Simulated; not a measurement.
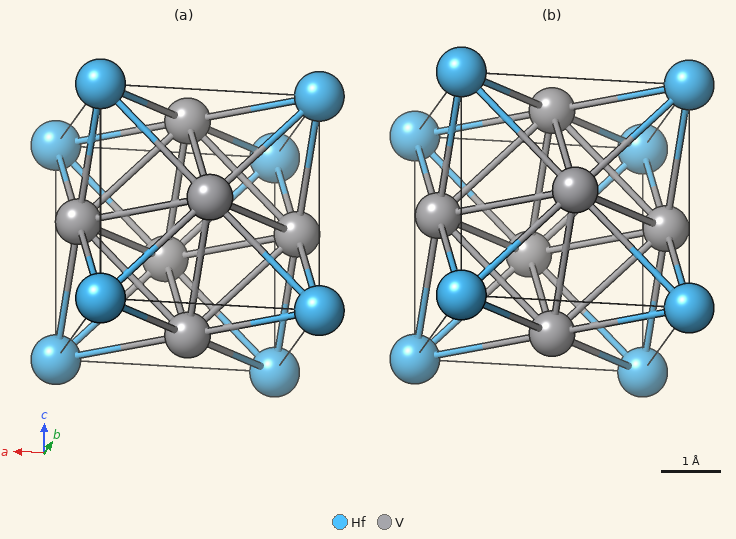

The structure of crystalline HfV$_{3}$ (built on the Cu3Au (L1_2)_221 type) (coarse preliminary run) before (left) and after (right) a relaxation, at one scale.

A ball-and-stick model of the cell of the calculation, seen from a free direction.

Case: Cu3Au (L1_2) type (Pm-3m, No. 221).

These are results of DFT PBE, scalar-relativistic, plane waves, PAW, not measurements. Settings: plane-wave cutoff 420 eV; k-point mesh 4 × 4 × 4; occupations gaussian; smearing width 0.1 eV; no spin polarisation; cell and atoms relaxed; force threshold 0.04 eV/Å; at most 70 steps.

**What changed between the two?**

No atom moves by more than 0.005 Å relative to the cell. The drawn cell changes as follows: a = b = c 3.847 → 4.006 Å (+4.1 %); the volume changes by +12.9 %. Some distances before and after: Hf–V 2.720 → 2.833 Å, V–V 2.720 → 2.833 Å. The space group stays Pm-3m (No. 221). After 3 accepted moves (4 points after the start) the energy has fallen by 0.451 eV per cell of the calculation. All forces vanish by symmetry, so only the cell relaxes. Pressure: 21.44 GPa at the start and 0.14 GPa at the end. At 1 point the geometry stayed and the basis and grid were re-selected for the new cell (energy shift of 5.5 meV per cell of the calculation at most each time). Cost: 8.9 s on 1 thread of Intel(R) Xeon(R) Platinum 8375C CPU @ 2.90GHz (Ice Lake), on a shared host, peak memory 0.4 GiB.

Limits of the set-up: the k-point mesh is coarse for a cell with partly filled bands.
